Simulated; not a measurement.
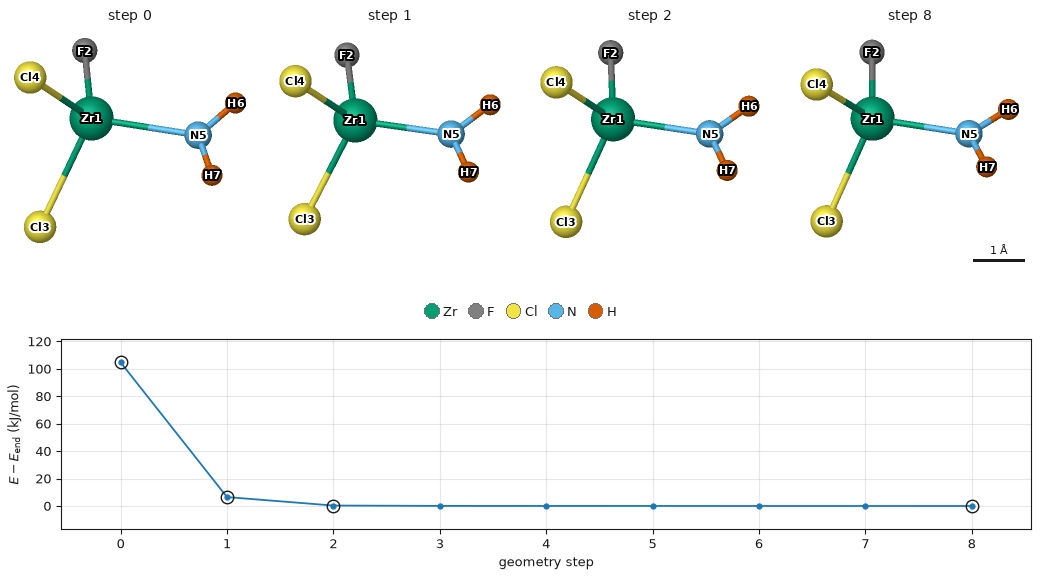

Frames of a relaxation of ZrNH2Cl2F, marked on the history of the run. A ball-and-stick model, seen from a free direction.

The run prepares the start of a later molecular dynamics calculation, from a guessed geometry.

Computed with RKS PBE0-D4/def2-SVP. (no spin polarisation; force threshold 0.02 eV/Å; at most 40 steps)

> Describe the path.

The largest move after the best rigid fit is that of Cl4, 0.21 Å. By element the largest moves are Cl 0.21 Å, H 0.20 Å, N 0.19 Å, F 0.18 Å, Zr 0.02 Å. Among the contacts that change: Zr1–N5 2.208 → 1.994 Å, Zr1–Cl3 2.520 → 2.356 Å, Zr1–F2 1.980 → 1.892 Å, N5–H6 1.060 → 1.019 Å. Among the angles between lasting bonds that change: H6–N5–H7 120.0° → 108.7°, Zr1–N5–H6 120.0° → 125.5°, F2–Zr1–N5 109.5° → 105.8°. Over 8 geometry steps the energy falls by 104.7 kJ/mol. Largest force component: 2.5 eV/Å at the start, 0.0081 eV/Å at the end. The forces were under the threshold at step 4 (counted from 0), but the run went on from there. From step 0 to 1: Cl atoms move most (0.19 Å), energy −98.2 kJ/mol. From step 1 to 2: F2 moves most (0.09 Å), energy −6.18 kJ/mol. From step 2 to 8: H atoms move most (0.10 Å), energy −0.33 kJ/mol.

Run time: the PBE0-D4/def2-SVP relaxation behind this (7 atoms in its input) needed 39 s (wall time) on 2 threads of Arm Neoverse V1, with a peak memory of 0.25 GiB. Launch command: `dft run input.yaml --threads 2 --pin off --max-ram 3072MiB --backend cpu --events-out ev --progress --plain --runs-dir out`. The host was shared with other jobs. The program was a development build.
